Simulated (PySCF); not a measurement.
# C$_{2}$H$_{11}$AlO$_{2}$Si (SMILES C[O+]([AlH3-])CO[SiH3]): what the fields show

The calculation's input:

```
{"job": {"kind": "nmr", "xc": "PBE0", "basis": "pcSseg-1", "pop": false}, "charge": 0, "multiplicity": 1}
C     -1.002200     0.419000     1.689200
O     -0.813100     0.290000     0.291200
Al    -1.626900    -0.741300    -1.053600
C      0.230400     1.068200    -0.238700
O      1.446900     0.732900     0.266800
Si     2.294400    -0.657800     0.020600
H     -1.797400    -0.277600     1.949200
H     -0.085400     0.164000     2.225100
H     -1.302500     1.441000     1.936300
H     -0.396000    -1.531000    -1.644800
H     -2.606600    -1.470100    -0.060200
H     -2.170600     0.452500    -1.937800
H      0.171700     0.900800    -1.325700
H      0.045900     2.131600    -0.020000
H      3.452600    -0.280800     0.817400
H      2.576900    -0.823100    -1.401500
H      1.575000    -1.806400     0.569000
```

Run with:

```sh
OMP_NUM_THREADS=1 python probes_run.py task.json out
```

Geometry: GFN2-xTB, NEB image 0 of 0 to 8.

Theory: PBE0/pcSseg-1, SCF density, gas phase, non-relativistic in PySCF 2.14.0.

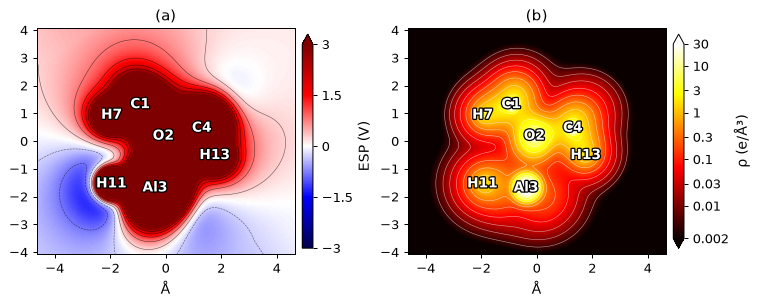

Figure 1. (a) molecular electrostatic potential; (b) electron density on the plane of atoms Al3, O2 and C4.

Q: Read the bonding off the picture.

A: The plane passes through C, O, Al and H nuclei. Al–O (1.88 Å): ρ is about 0.52 e/Å³ halfway. C–H (1.09 Å): ρ is about 2.1 e/Å³ halfway. C–O (1.41 Å): ρ is about 2.1 e/Å³ halfway, with its minimum of 1.8 e/Å³ about 0.5 Å from C. Al–H (1.57 Å): ρ at the midpoint is about 0.55 e/Å³. In this plane, outside the dense part of the molecule, the potential is most negative (−1.2 V) near H11.

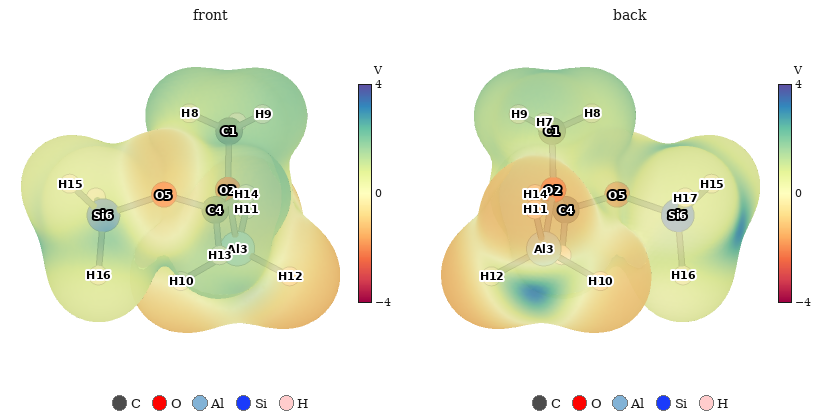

Figure 2. The molecular electrostatic potential painted on the density surface at 0.004 e/bohr³, seen from the front and from behind; the colour scale runs from red (negative) to blue (positive).

Q: Where is the surface potential most negative and most positive?

A: The most negative region (about −1.2 V) lies over H11 and H12, the most positive (about +2.9 V) over Al3 and Si6.

Q: How polar is the molecule by this calculation?

A: Its dipole moment is 3.97 D.

Cost: the PBE0/pcSseg-1 NMR shielding run behind this (17 atoms in its input) needed 91 s of wall time on one thread of Intel Xeon at 2.5 GHz, with a peak memory of 0.78 GiB. The host was shared, so the time is rough.
